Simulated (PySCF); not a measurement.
# C₆H₅F: runs on many settings

Aim: see how C₆H₅F (`C=C1C=C/C1=C/F`) answers to the choice of functional, basis, grid and SCF options.

The runs use PySCF 2.14.0, with density-fitted response routines of our own; the level of theory stands in each step. All values are computed, except where a source is named. Atoms count from 0, in the outputs and in this text.

1 further run of the same task is left out (for a known fault of the program). Runs told in other sessions of the task aren't counted.

### 1 Starting geometry

12 atoms, charge 0, multiplicity 1; geometry from: GFN2-xTB.

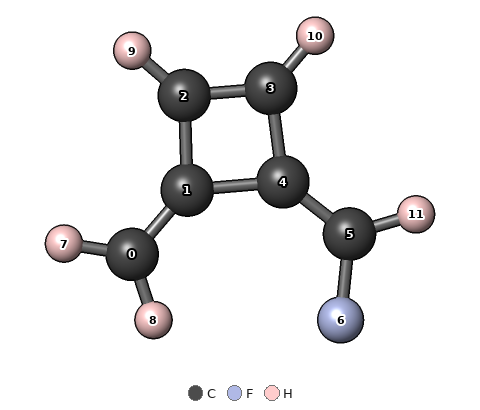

The starting geometry (carbon dark grey, fluorine light blue, hydrogen pink), atoms numbered.

### 2 Indirect couplings: PBE0/cc-pVDZ

What the job is given:

```
{"job": {"kind": "j", "xc": "PBE0", "basis": "cc-pVDZ", "scf": {"level_shift": 0.9, "max_cycle": 99}}, "charge": 0, "multiplicity": 1}
C      1.624207    -0.151393     1.040538
C      0.490922    -0.402400     0.411417
C     -0.392447    -1.559958     0.185678
C     -1.262995    -0.834827    -0.550917
C     -0.475476     0.396611    -0.404547
C     -0.590908     1.645712    -0.819466
F      0.320355     2.589225    -0.517353
H      2.152104    -0.921228     1.577528
H      2.058707     0.833136     1.037135
H     -0.342620    -2.584999     0.498945
H     -2.183400    -1.046241    -1.060620
H     -1.397252     2.035675    -1.424366
```

Method: PBE0/cc-pVDZ indirect spin-spin coupling, non-relativistic, gas phase.

Run with:

```console
$ OMP_NUM_THREADS=1 python probes_run.py task.json out
```

One launch serves the whole session: the jobs run in the order shown.

Log:

```text
final grid: 105712 points
cycle   1  E = -330.8698425433  dE =  1.359e+00  |g| = 7.477e-01  |ddm| = 6.541e+00
cycle   2  E = -330.9997817611  dE = -1.299e-01  |g| = 2.894e-01  |ddm| = 1.337e+00
cycle   3  E = -331.0187989036  dE = -1.902e-02  |g| = 9.765e-02  |ddm| = 5.032e-01
cycle   4  E = -331.0224180303  dE = -3.619e-03  |g| = 5.029e-02  |ddm| = 2.794e-01
cycle   5  E = -331.0234951668  dE = -1.077e-03  |g| = 2.603e-02  |ddm| = 1.418e-01
cycle   6  E = -331.0238314533  dE = -3.363e-04  |g| = 1.457e-02  |ddm| = 7.733e-02
cycle   7  E = -331.0239446277  dE = -1.132e-04  |g| = 8.420e-03  |ddm| = 4.401e-02
cycle   8  E = -331.0239844097  dE = -3.978e-05  |g| = 5.215e-03  |ddm| = 2.545e-02
cycle   9  E = -331.0240000826  dE = -1.567e-05  |g| = 3.331e-03  |ddm| = 1.447e-02
cycle  10  E = -331.0240066128  dE = -6.530e-06  |g| = 2.259e-03  |ddm| = 8.648e-03
cycle  11  E = -331.0240095419  dE = -2.929e-06  |g| = 1.645e-03  |ddm| = 5.393e-03
cycle  12  E = -331.0240109874  dE = -1.446e-06  |g| = 1.236e-03  |ddm| = 3.334e-03
cycle  13  E = -331.0240117642  dE = -7.768e-07  |g| = 9.357e-04  |ddm| = 2.157e-03
cycle  14  E = -331.0240121691  dE = -4.049e-07  |g| = 7.532e-04  |ddm| = 1.427e-03
cycle  15  E = -331.0240123961  dE = -2.270e-07  |g| = 6.311e-04  |ddm| = 9.879e-04
cycle  16  E = -331.0240125429  dE = -1.467e-07  |g| = 4.988e-04  |ddm| = 6.694e-04
cycle  17  E = -331.0240126287  dE = -8.584e-08  |g| = 4.033e-04  |ddm| = 5.042e-04
cycle  18  E = -331.0240126799  dE = -5.114e-08  |g| = 3.346e-04  |ddm| = 3.420e-04
cycle  19  E = -331.0240127127  dE = -3.278e-08  |g| = 2.730e-04  |ddm| = 2.520e-04
cycle  20  E = -331.0240127335  dE = -2.081e-08  |g| = 2.214e-04  |ddm| = 1.899e-04
cycle  21  E = -331.0240127469  dE = -1.341e-08  |g| = 1.774e-04  |ddm| = 1.438e-04
cycle  22  E = -331.0240127554  dE = -8.471e-09  |g| = 1.420e-04  |ddm| = 1.115e-04
cycle  23  E = -331.0240127607  dE = -5.360e-09  |g| = 1.135e-04  |ddm| = 8.733e-05
cycle  24  E = -331.0240127641  dE = -3.396e-09  |g| = 9.110e-05  |ddm| = 6.873e-05
cycle  25  E = -331.0240127663  dE = -2.190e-09  |g| = 7.277e-05  |ddm| = 5.417e-05
cycle  26  E = -331.0240127677  dE = -1.373e-09  |g| = 5.870e-05  |ddm| = 4.323e-05
cycle  27  E = -331.0240127685  dE = -8.798e-10  |g| = 4.784e-05  |ddm| = 3.483e-05
cycle  28  E = -331.0240127691  dE = -5.720e-10  |g| = 3.872e-05  |ddm| = 2.772e-05
cycle  29  E = -331.0240127695  dE = -3.724e-10  |g| = 3.146e-05  |ddm| = 2.247e-05
level shift removed, Fock matrix diagonalised once more
converged SCF energy = -331.0240127695

Indirect spin-spin couplings (Hz)
  i      j    bonds     total        FC       PSO       DSO        SD
  0 C    1 C    1     80.121    88.150    -8.233     0.205         -
  0 C    2 C    2     -6.837    -6.736    -0.038    -0.063         -
  0 C    3 C    3     12.071    11.756     0.428    -0.113         -
  0 C    4 C    2     -4.950    -4.911    -0.006    -0.032         -
  0 C    5 C    3      1.065     1.184    -0.085    -0.034         -
  0 C    6 F    4      4.488     1.654     0.808     0.030     1.996
  0 C    7 H    1    162.373   161.504     0.207     0.661         -
  0 C    8 H    1    164.852   164.036     0.123     0.693         -
  0 C    9 H    3      0.874     1.087     0.034    -0.247         -
  0 C   10 H    4      0.735     0.911     0.288    -0.464         -
  0 C   11 H    4     -0.972    -0.806     0.211    -0.378         -
  1 C    2 C    1     75.052    76.671    -1.874     0.255         -
  1 C    3 C    2     -9.139    -9.243     0.066     0.038         -
  1 C    4 C    1     71.453    71.882    -0.739     0.311         -
  1 C    5 C    2     -6.383    -6.259    -0.109    -0.015         -
  1 C    6 F    3     -1.502     0.083    -0.037     0.021    -1.570
  1 C    7 H    2     -4.907    -3.163    -1.358    -0.386         -
  1 C    8 H    2     -4.969    -3.251    -1.367    -0.351         -
  1 C    9 H    2      2.260     2.704    -0.072    -0.372         -
  1 C   10 H    3     10.454    10.844     0.191    -0.581         -
  1 C   11 H    3      5.802     6.027     0.196    -0.421         -
  2 C    3 C    1     96.927   105.139    -8.410     0.197         -
  2 C    4 C    2     -5.924    -6.009     0.042     0.044         -
  2 C    5 C    3     13.375    12.662     0.806    -0.093         -
  2 C    6 F    4     17.130     8.514    -1.073    -0.291     9.979
  2 C    7 H    3      7.887     7.992    -0.041    -0.065         -
  2 C    8 H    3     10.642    10.912     0.196    -0.465         -
  2 C    9 H    1    164.297   164.085    -0.622     0.833         -
  2 C   10 H    2     -2.358    -0.769    -0.973    -0.617         -
  2 C   11 H    4     -3.449    -3.463     0.391    -0.377         -
  3 C    4 C    1     75.710    77.380    -1.937     0.268         -
  3 C    5 C    2     -2.750    -2.722    -0.003    -0.025         -
  3 C    6 F    3     -2.224     2.641    -0.600    -0.318    -3.948
  3 C    7 H    4     -3.673    -3.629     0.343    -0.387         -
  3 C    8 H    4     -3.813    -3.753     0.326    -0.386         -
  3 C    9 H    2     -2.035    -0.432    -0.989    -0.613         -
  3 C   10 H    1    163.537   163.323    -0.626     0.840         -
  3 C   11 H    3      4.227     4.294    -0.022    -0.045         -
  4 C    5 C    1     94.244   101.649    -7.695     0.290         -
  4 C    6 F    2     27.563    35.844   -19.846    -0.123    11.688
  4 C    7 H    3      9.216     9.417     0.205    -0.406         -
  4 C    8 H    3      6.654     6.699    -0.065     0.021         -
  4 C    9 H    3     11.806    12.148     0.228    -0.569         -
  4 C   10 H    2      2.169     2.602    -0.086    -0.347         -
  4 C   11 H    2      6.836     8.074    -0.880    -0.357         -
  5 C    6 F    1   -246.837  -238.974    -3.774     0.826    -4.915
  5 C    7 H    4     -1.353    -1.187     0.173    -0.339         -
  5 C    8 H    4     -0.954    -0.818    -0.137     0.001         -
  5 C    9 H    4      1.514     1.502     0.424    -0.412         -
  5 C   10 H    3      0.376     0.506    -0.006    -0.124         -
  5 C   11 H    1    191.824   191.275    -0.519     1.068         -
  6 F    7 H    5     -0.911    -0.650     0.699    -0.916    -0.044
  6 F    8 H    5     -1.011    -0.983    -1.255     1.088     0.139
  6 F    9 H    5     -5.178    -4.044     0.158    -1.194    -0.097
  6 F   10 H    4      0.892     1.964     0.251    -1.233    -0.090
  6 F   11 H    2     59.047    57.207     5.760    -1.583    -2.336
  7 H    8 H    2     -3.505    -2.758     2.699    -3.446         -
  7 H    9 H    4     -0.494    -0.530    -0.018     0.053         -
  7 H   10 H    5      0.818     1.321     0.969    -1.471         -
  7 H   11 H    5      0.527     1.059     0.957    -1.489         -
  8 H    9 H    4     -1.648    -1.010     1.090    -1.728         -
  8 H   10 H    5      0.988     1.506     0.998    -1.515         -
  8 H   11 H    5      0.304     0.794     0.785    -1.276         -
  9 H   10 H    3      1.873     2.578     0.955    -1.660         -
  9 H   11 H    5      1.093     1.550     0.974    -1.431         -
 10 H   11 H    4     -0.472    -0.591    -0.051     0.170         -
```

Wall time 42 s (1 thread of Intel Xeon Platinum 8488C, shared host).

Despite a large level shift, the SCF converged in 29 cycles.

This basis has no tight s functions, so the Fermi-contact terms are rough.

Beyond four bonds or across contacts, the largest of 1 Hz or more: F6–H9 -5.2 Hz, H9–H11 1.1 Hz, F6–H8 -1.0 Hz.

A choice of the couplings up to four bonds, sorted by the number of bonds; isotopes 13C, 19F, 1H:

| pair | bonds | J (Hz) | Fermi contact (Hz) | dihedral (°) |
| --- | --- | --- | --- | --- |
| C5–F6 | 1 | -246.8 | -239.0 | – |
| C5–H11 | 1 | 191.8 | 191.3 | – |
| C0–H8 | 1 | 164.9 | 164.0 | – |
| C2–H9 | 1 | 164.3 | 164.1 | – |
| C3–H10 | 1 | 163.5 | 163.3 | – |
| C0–H7 | 1 | 162.4 | 161.5 | – |
| C2–C3 | 1 | 96.9 | 105.1 | – |
| C4–C5 | 1 | 94.2 | 101.6 | – |
| C0–C1 | 1 | 80.1 | 88.2 | – |
| F6–H11 | 2 | 59.0 | 57.2 | – |
| C4–F6 | 2 | 27.6 | 35.8 | – |
| C1–C3 | 2 | -9.1 | -9.2 | – |
| C0–C2 | 2 | -6.8 | -6.7 | – |
| C4–H11 | 2 | 6.8 | 8.1 | – |
| C1–C5 | 2 | -6.4 | -6.3 | – |
| C2–C4 | 2 | -5.9 | -6.0 | – |
| C1–H8 | 2 | -5.0 | -3.3 | – |
| C0–C4 | 2 | -5.0 | -4.9 | – |
| C2–C5 | 3 | 13.4 | 12.7 | – |
| C0–C3 | 3 | 12.1 | 11.8 | – |
| C4–H9 | 3 | 11.8 | 12.1 | – |
| C2–H8 | 3 | 10.6 | 10.9 | 180 |
| C1–H10 | 3 | 10.5 | 10.8 | – |
| C4–H7 | 3 | 9.2 | 9.4 | -180 |
| C2–H7 | 3 | 7.9 | 8.0 | 0 |
| C4–H8 | 3 | 6.7 | 6.7 | 0 |
| C1–H11 | 3 | 5.8 | 6.0 | 180 |
| C2–F6 | 4 | 17.1 | 8.5 | – |
| C0–F6 | 4 | 4.5 | 1.7 | – |
| C3–H8 | 4 | -3.8 | -3.8 | – |
| C3–H7 | 4 | -3.7 | -3.6 | – |
| C2–H11 | 4 | -3.4 | -3.5 | – |
| H8–H9 | 4 | -1.6 | -1.0 | – |
| C5–H9 | 4 | 1.5 | 1.5 | – |
| C5–H7 | 4 | -1.4 | -1.2 | – |

The spin-dipole term was solved for some atoms only; pairs without it lack that part.

### 3 Shielding tensors: PBE0/pcSseg-1

Settings changed since step 2:

```diff
@@ -1,2 +1,2 @@
-{"job": {"kind": "j", "xc": "PBE0", "basis": "cc-pVDZ", "scf": {"level_shift": 0.9, "max_cycle": 99}}, "charge": 0, "multiplicity": 1}
+{"job": {"kind": "nmr", "xc": "PBE0", "basis": "pcSseg-1", "pop": false, "scf": {"damp": 0.1}}, "charge": 0, "multiplicity": 1}
 C      1.624207    -0.151393     1.040538
```

With the program's defaults for keys left out, this is: GIAO PBE0/pcSseg-1 NMR shielding, non-relativistic, gas phase.

Log:

```text
damping 0.10 in the first 6 cycles
final grid: 105712 points
cycle   1  E = -330.9193871559  dE =  1.222e+00  |g| = 4.748e-01  |ddm| = 3.503e+00
cycle   2  E = -330.9127605888  dE =  6.627e-03  |g| = 5.272e-01  |ddm| = 9.103e-01
cycle   3  E = -330.8746202696  dE =  3.814e-02  |g| = 6.677e-01  |ddm| = 9.490e-01
cycle   4  E = -330.7800658124  dE =  9.455e-02  |g| = 9.316e-01  |ddm| = 1.278e+00
cycle   5  E = -330.5794311273  dE =  2.006e-01  |g| = 1.271e+00  |ddm| = 1.790e+00
cycle   6  E = -329.7657718316  dE =  8.137e-01  |g| = 2.262e+00  |ddm| = 3.136e+00
cycle   7  E = -324.8835968258  dE =  4.882e+00  |g| = 3.933e+00  |ddm| = 5.277e+00
cycle   8  E = -330.7455538169  dE = -5.862e+00  |g| = 8.451e-01  |ddm| = 4.413e+00
cycle   9  E = -330.9091862008  dE = -1.636e-01  |g| = 5.135e-01  |ddm| = 1.356e+00
cycle  10  E = -330.9507322764  dE = -4.155e-02  |g| = 2.545e-01  |ddm| = 6.726e-01
cycle  11  E = -330.9655891262  dE = -1.486e-02  |g| = 7.451e-02  |ddm| = 2.576e-01
cycle  12  E = -330.9668960075  dE = -1.307e-03  |g| = 2.088e-02  |ddm| = 7.076e-02
cycle  13  E = -330.9670031723  dE = -1.072e-04  |g| = 6.415e-03  |ddm| = 2.386e-02
cycle  14  E = -330.9670119838  dE = -8.812e-06  |g| = 1.941e-03  |ddm| = 5.561e-03
cycle  15  E = -330.9670127346  dE = -7.508e-07  |g| = 8.888e-04  |ddm| = 2.489e-03
cycle  16  E = -330.9670129519  dE = -2.173e-07  |g| = 2.214e-04  |ddm| = 1.085e-03
cycle  17  E = -330.9670129623  dE = -1.042e-08  |g| = 6.021e-05  |ddm| = 1.768e-04
cycle  18  E = -330.9670129632  dE = -8.951e-10  |g| = 1.847e-05  |ddm| = 8.739e-05
converged SCF energy = -330.9670129632

GIAO shielding tensors (ppm)
atom      isotropic    diamagn.    paramagn.     s11        s22        s33       span
  0 C       79.935     255.272    -175.337     -5.604     77.086    168.322    173.926
  1 C       35.554     254.268    -218.714    -70.688     43.134    134.217    204.905
  2 C       37.158     250.744    -213.586    -62.403     28.718    145.159    207.562
  3 C       38.764     250.144    -211.380    -66.541     30.164    152.669    219.210
  4 C       54.179     256.960    -202.781    -31.571     60.561    133.546    165.117
  5 C       41.425     246.266    -204.842    -21.401     64.916     80.760    102.160
  6 F      317.414     473.799    -156.385    223.824    299.946    428.473    204.649
  7 H       26.510      29.238      -2.728     25.028     25.202     29.299      4.271
  8 H       26.321      30.816      -4.495     24.256     25.215     29.491      5.235
  9 H       24.907      31.923      -7.016     23.556     24.952     26.215      2.659
 10 H       24.778      31.767      -6.989     23.414     25.032     25.889      2.475
 11 H       24.899      29.040      -4.140     21.943     25.603     27.152      5.210
```

It took 40 s on 1 thread of Intel Xeon Platinum 8488C, shared host.

The references, computed at this level on geometries of the same kind, shield at (ppm): 1H TMS 31.72, 13C TMS 186.9, 19F CFCl3 170.9. Their shielding less the atom's gives the shift. The references are single molecules in the gas phase, so shifts against H2O, NH3, PH3, H3PO4 or CFCl3 are not on the usual liquid scales and can be off by tens of ppm.

| atoms | environment | σ (ppm) | δ (ppm) | δ scaled to CDCl3 |
| --- | --- | --- | --- | --- |
| C1 | fully substituted alkene carbon | 35.6 | 151.4 | 145.8 |
| C2 | alkene CH | 37.2 | 149.8 | 144.3 |
| C3 | alkene CH | 38.8 | 148.2 | 142.7 |
| C5 | alkene CH bonded to F | 41.4 | 145.5 | 140.1 |
| C4 | fully substituted alkene carbon | 54.2 | 132.7 | 127.6 |
| C0 | terminal =CH2 carbon | 79.9 | 107.0 | 102.5 |
| H10 | hydrogen on an alkene CH | 24.78 | 6.94 | 6.65 |
| H11 | hydrogen on an alkene CH bonded to F | 24.90 | 6.82 | 6.53 |
| H9 | hydrogen on an alkene CH | 24.91 | 6.81 | 6.53 |
| H8 | hydrogen on a terminal =CH2 carbon | 26.32 | 5.40 | 5.19 |
| H7 | hydrogen on a terminal =CH2 carbon | 26.51 | 5.21 | 5.01 |
| F6 | vinylic fluorine | 317.4 | -146.5 | – |

The scaled column applies a straight-line fit of computed shieldings to shifts measured in CDCl3; 19F shifts take a fit of their own (root-mean-square error 0.16 ppm for H, 1.9 ppm for C).

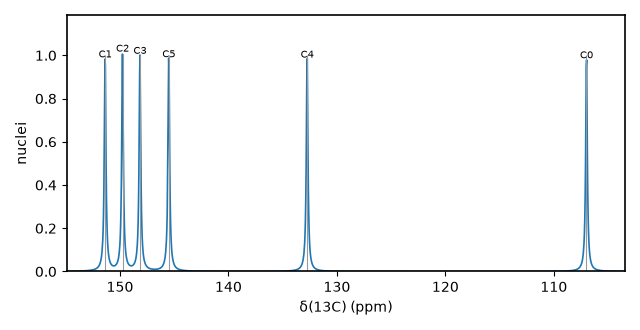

13C lines at the computed shifts, without couplings. Lines are broadened to a width of 0.18 ppm (Lorentzian).

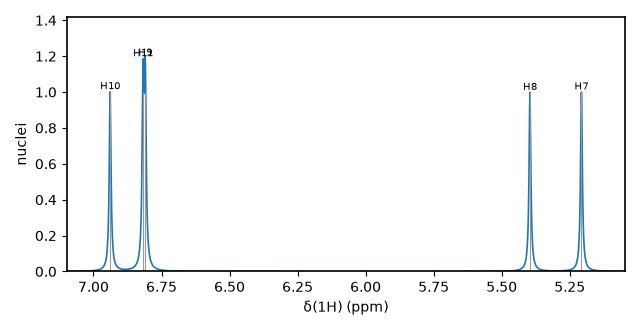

1H lines at the computed shifts, without couplings. Lines are broadened to a width of 0.01 ppm (Lorentzian).

Ring of atoms C1, C2, C3, C4: NICS(0) 3.8, NICS(1) -2.0, NICS(1)zz 3.9 ppm (means of both faces).

(Continued in part 2 of 2.)
